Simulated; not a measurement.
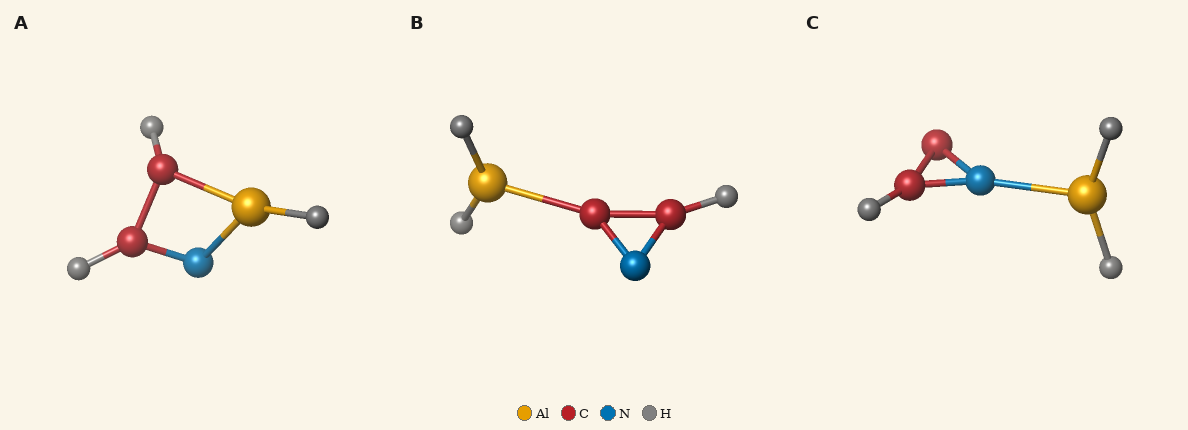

3 stationary structures of one formula. State: charge +1, singlet. Geometries: PBE0-D4/def2-TZVP. Electronic energies: ωB97M-V/def2-TZVPP, without zero-point energy. No frequency run is at hand to confirm each as a minimum. Each is one conformer, not always the lowest.

Which structure is the most stable?

A is lowest (C1); B lies 0.728 eV above it (Cs), C lies 1.526 eV above it (Cs).

Run times: 3 timed runs behind this (wB97M-V/def2-TZVPP; inputs of 7 atoms) took 6 to 8 s of wall time each, on 2 threads of Arm Neoverse V2. The hosts were shared, so the times are rough. The program was a development build.
